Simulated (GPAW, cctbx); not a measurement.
# How the cutoff changes the density of BaZrO₃

BaZrO₃ (space group Pm3̄m, No. 221), a = 4.224 Å. Three structure factors of the conventional cell, by PBE in GPAW, with cutoffs from 300 eV to 750 eV on a 5 × 5 × 5 mesh. The geometry is the one relaxed with PBE.

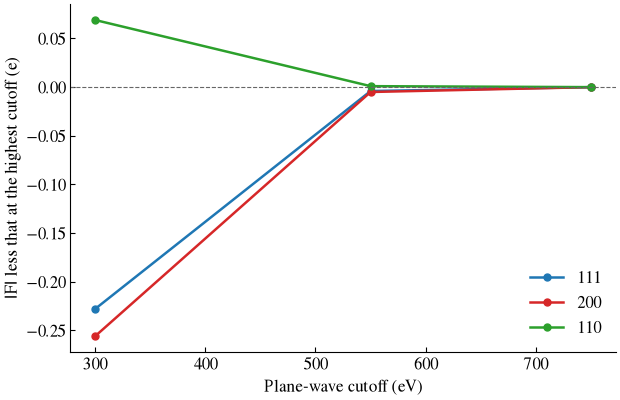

At 300 eV the worst of the three is off by 0.256 e from the last run. From 550 eV on, all three stay within 0.005 e of it. Bonding changes these structure factors by 1.00, 0.65 and 0.41 e.

Unless a measurement is named, the values are calculated.

Measured cost of the runs behind these results (BaZrO3), on shared hosts:

| program | run | level | atoms | k-mesh | cutoff | hardware | runs | wall time |
| --- | --- | --- | --- | --- | --- | --- | --- | --- |
| GPAW | SCF and density | PBE | 5 | 5×5×5 | 550 eV | 4 MPI ranks of Arm Neoverse V2 | 1 | 7.1 s |
| cctbx | structure factors | – | – | – | – | 1 thread of Arm Neoverse V2 | 3 | 0.24 to 0.27 s each |
| GPAW | SCF and density | PBE | 5 | 5×5×5 | 300 eV | 4 MPI ranks of Arm Neoverse V2 | 1 | 5.4 s |
| GPAW | SCF and density | PBE | 5 | 5×5×5 | 750 eV | 4 MPI ranks of Arm Neoverse V2 | 1 | 9.5 s |

Each time is that of one step. Some steps read the files of earlier runs, which need not all be listed here.
